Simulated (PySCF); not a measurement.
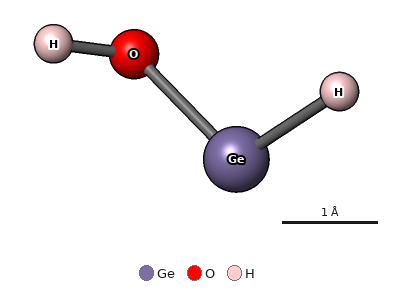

Fig. 1: The structure as given in the input (ball-and-stick view, seen at a tilt). Sticks mark near contacts. Bond lengths as drawn: Ge–H 1.57 Å, Ge–O 1.79 Å and H–O 0.97 Å.

EPR calculation of GeH$_{2}$O

The run: EPR calculation of GeH$_{2}$O, multiplicity 3, SMILES [OH][GeH]. Method and program: UKS BHandHLYP, IGLO-III on O, def2-TZVP-core on Ge, pcH-1 on H, non-relativistic, mean-field spin-orbit, GIAO (PySCF 2.14.0).

Input
```
{"job": {"kind": "epr", "xc": "BHandHLYP"}, "charge": 0, "multiplicity": 3}
Ge    -0.507065     0.316420    -0.674823
O      0.949292     0.256970     0.367724
H     -1.147493    -1.077860    -0.986041
H      0.733043     0.474329     1.283002
```

The first line tells a small driver script what to run in PySCF; the rest is the geometry in Å.

Run on 1 CPU thread, shared host.

Launch command:
```bash
OMP_NUM_THREADS=1 python <driver script> task.json out
```

Output
```
UKS, coarse grid
  cycle   1  E = -2153.21531285  |g| = 1.15e+00
  cycle   2  E = -2153.04403741  |g| = 9.87e-01
  cycle   3  E = -2153.29234520  |g| = 3.85e-01
  cycle   4  E = -2153.34151536  |g| = 6.70e-02
  cycle   5  E = -2153.34222147  |g| = 2.02e-02
  cycle   6  E = -2153.34238309  |g| = 3.38e-03
  cycle   7  E = -2153.34240542  |g| = 1.27e-03
  cycle   8  E = -2153.34240947  |g| = 6.77e-04
UKS, final grid
  cycle   1  E = -2153.34243435  |g| = 3.65e-04
  cycle   2  E = -2153.34243457  |g| = 3.56e-04
  cycle   3  E = -2153.34243465  |g| = 1.57e-04
  cycle   4  E = -2153.34243473  |g| = 5.21e-05
  cycle   5  E = -2153.34243473  |g| = 1.33e-05
E = -2153.34243473 Eh   <S^2> = 2.0070 (exact 2.0000)
g shifts (ppm)      1          2          3
  rmc          -164       -164       -164
  gc             36         21         -7
  oz_so      -13807       -518       1562
  total      -13935       -660       1390
hyperfine (MHz)  atom isotope    a_iso     a_fc   dipolar eigenvalues
    0  73Ge    -209.65    -213.73    -32.79     -1.03     33.82
    1   17O     -25.55     -25.03    -24.63      7.24     17.40
    2    1H     237.43     237.39     -6.23      1.69      4.54
    3    1H      12.50      12.43     -9.24     -3.47     12.71
zero-field splitting (cm-1)  D = -8.1116  E = -0.4298  (spin-spin -0.1385, spin-orbit -8.2412)
```

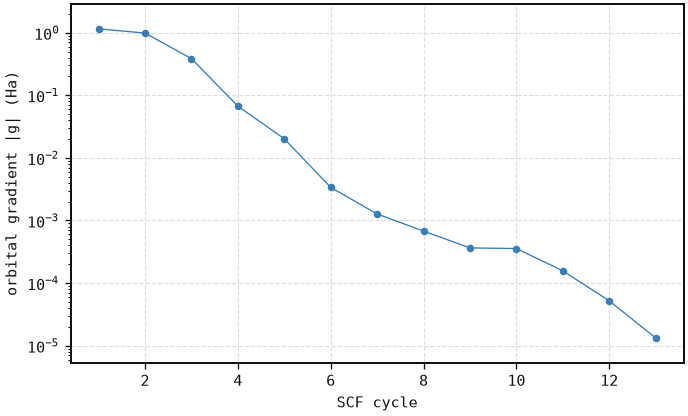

Fig. 2: Convergence of the self-consistent field: orbital gradient |g| against the SCF cycle. All cycles printed in the log are drawn one after another.

Summary

```tsv
quantity	value
outcome	converged
total energy	−2153.342435 hartree
⟨S²⟩	2.007
isotropic g	1.9979
wall time	36 s
peak memory	0.64 GiB
```

Hardware: one thread of AMD EPYC 7R43. The machine was shared with other jobs.
